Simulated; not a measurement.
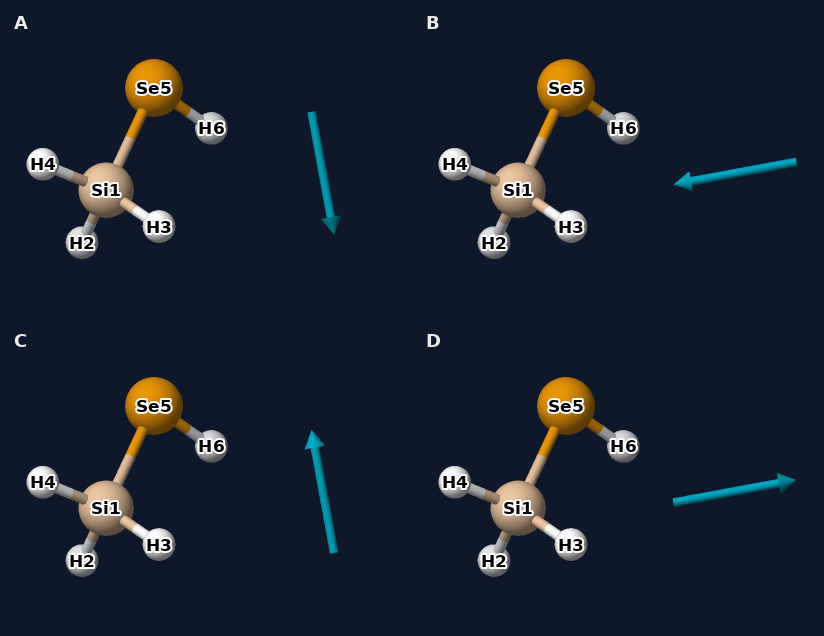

The same molecule four times, each with an arrow. Computed geometry: PBE0-D4/def2-TZVP optimisation. Properties computed with RKS PBE0-D4/def2-TZVP.

Which arrow points along the dipole moment, from the negative to the positive end?

A. The dipole moment is 0.89 D; it points from the side of Se5 to the side of H2, H3 (the outermost atoms at the two ends).

Time and hardware: the PBE0-D4/def2-TZVP vibrational analysis behind this (6 atoms in its input) needed 26 s of wall time on 4 threads of Arm Neoverse V1. The host was shared, so the time is rough. The program was a development build.
